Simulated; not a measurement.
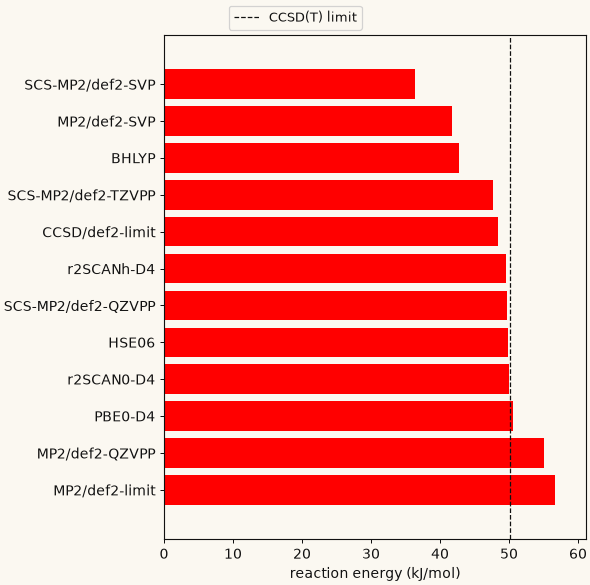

Electronic reaction energy of CH₃BCl₂S (CSB(Cl)Cl) + BH₂O₂Br (OB(O)Br) → CH₄BBrO₂ (COB(O)Br) + BHSCl₂ (SB(Cl)Cl) (SMILES in brackets) at several levels (functionals in def2-TZVPP unless a basis is named), isolated molecules at PBE0-D4 triple-zeta geometries, minima by their frequencies, no zero-point or thermal terms. The line is frozen-core CCSD(T) at the basis limit (MP2 extrapolated from triple and quadruple zeta, plus CCSD(T) less MP2 in a smaller set). No dispersion term is added to BHLYP and HSE06. The distance of SCS-MP2/def2-SVP, MP2/def2-SVP, SCS-MP2/def2-TZVPP, SCS-MP2/def2-QZVPP and MP2/def2-QZVPP to the limit includes basis error.

### Which level comes closest to the line (CCSD(T) limit), and which misses most?

Closest r2SCAN0-D4 (50.0 kJ/mol), against 50.1 kJ/mol; farthest SCS-MP2/def2-SVP (36.4 kJ/mol).

### What range do the values span, the line included?

From 36.4 kJ/mol (SCS-MP2/def2-SVP) to 56.6 kJ/mol (MP2/def2-limit).

Caveats: no scalar relativity up to krypton; outer-core shells are correlated without core-valence functions, which makes the correlated values less sure; one conformer of each flexible molecule.
